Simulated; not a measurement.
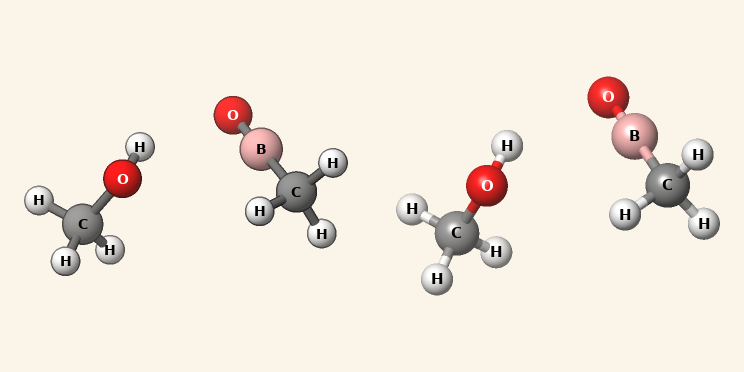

(Drawn from a calculation with the program.)

Two views of one molecule.

### Give the formula.

C2H7BO2, 12 atoms: 2 carbon, 7 hydrogen, 1 boron and 2 oxygen. Judged by distances it falls into 2 fragments: CH3BO, CH4O.

### Count the bonded pairs by element.

6 C–H, 1 C–O, 1 B–O, 1 O–H, 1 C–B. Sticks follow a distance rule.

### Give the symmetry (Schoenflies symbol).

C1.

A run of the PBE0-D4/def2-TZVP calculation behind this (12 atoms in its input) took 2.7 min on 4 threads of Arm Neoverse V1. The host was shared, so the time is rough. The program was a development build.
